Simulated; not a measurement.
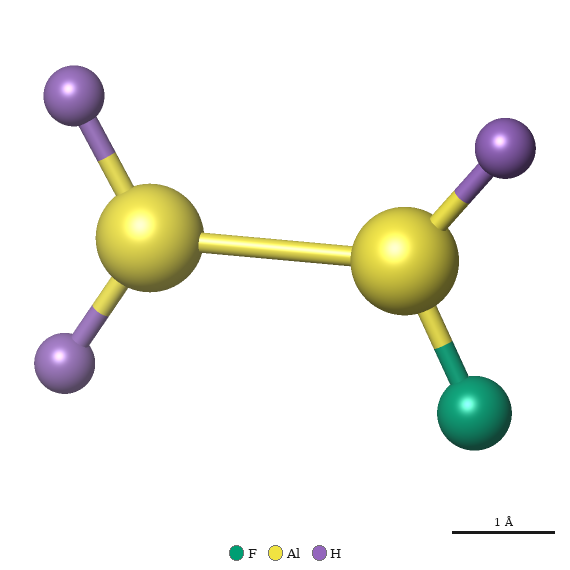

Rendered structure (ball-and-stick style).

Which formula does it have?

Answer. Al2FH3, 6 atoms: 2 aluminium, 1 fluorine and 3 hydrogen.

Give the symmetry (Schoenflies symbol).

Answer. Cs.

How many atoms are distinct by symmetry?

Answer. 6: 1 F, 1 Al, 1 Al, 1 H, 1 H, 1 H.

More results for the same structure follow; atom numbers are the same in all pictures, views and colours differ. Computed geometry: PBE0-D4/def2-TZVP optimisation. No frequency run is at hand to confirm it as a minimum.

Electronic properties

No frequency run is at hand to confirm it as a minimum. Level of theory: RKS PBE0-D4/def2-TZVPP.

Give the HOMO energy (Kohn–Sham orbital) at this level.

Answer. −7.19 eV.

Estimate the LUMO energy (Kohn–Sham orbital).

Answer. −2.88 eV.

Dipole moment

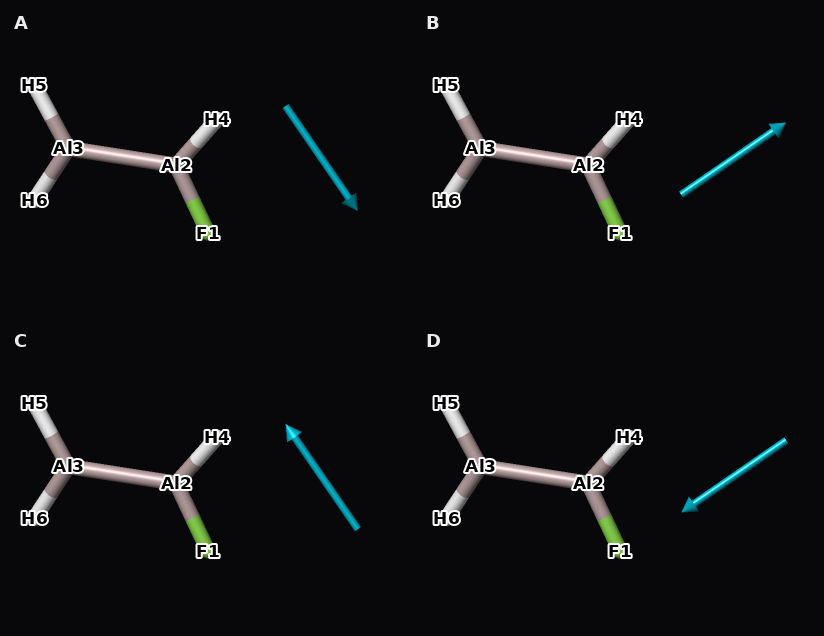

The same molecule four times, each with an arrow. No frequency run is at hand to confirm it as a minimum. Method: RKS PBE0-D4/def2-TZVP.

Which arrow points along the dipole moment, from the negative to the positive end?

Answer. C. The dipole moment is 1.41 D; it points from the side of F1 to the side of H5 (the outermost atoms at the two ends).

Charges

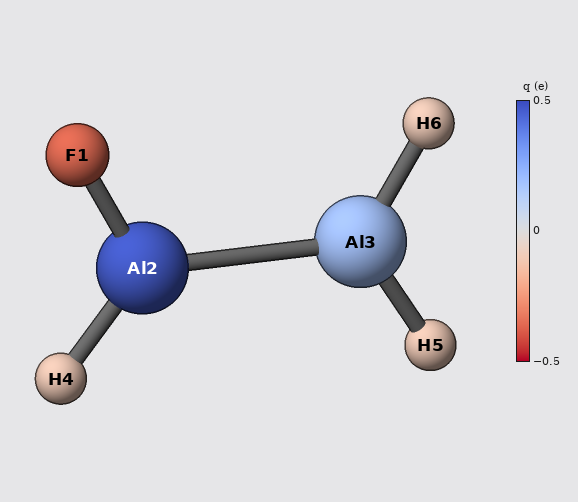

Atoms are coloured by their Mulliken charges. No frequency run is at hand to confirm it as a minimum. Method: RKS PBE0-D4/def2-TZVP.

Which atom carries the highest charge (most positive or least negative)?

Answer. Al2 (0.45 e).

And the lowest?

Answer. F1 (−0.35 e).

List the Mulliken charges.

| atom | value (e) |
| --- | --- |
| F1 | −0.35 |
| Al2 | 0.45 |
| Al3 | 0.17 |
| H4 | −0.09 |
| H5 | −0.09 |
| H6 | −0.09 |

Mulliken values depend strongly on the basis set and can even reverse the polarity of a bond.

Wall-clock times with 6 atoms in the input: PBE0-D4/def2-TZVPP, 1.9 s; PBE0-D4/def2-TZVP relaxation, 22 s. They ran on 2 threads of Intel Xeon Platinum 8259CL. Launch command: `dft run in.yaml --threads 2 --pin off --events-out ev --progress --plain --max-ram 4352MiB`. The times give a sense of scale, and aren't a controlled comparison. The hosts were shared, so the times are rough. The program was a development build.
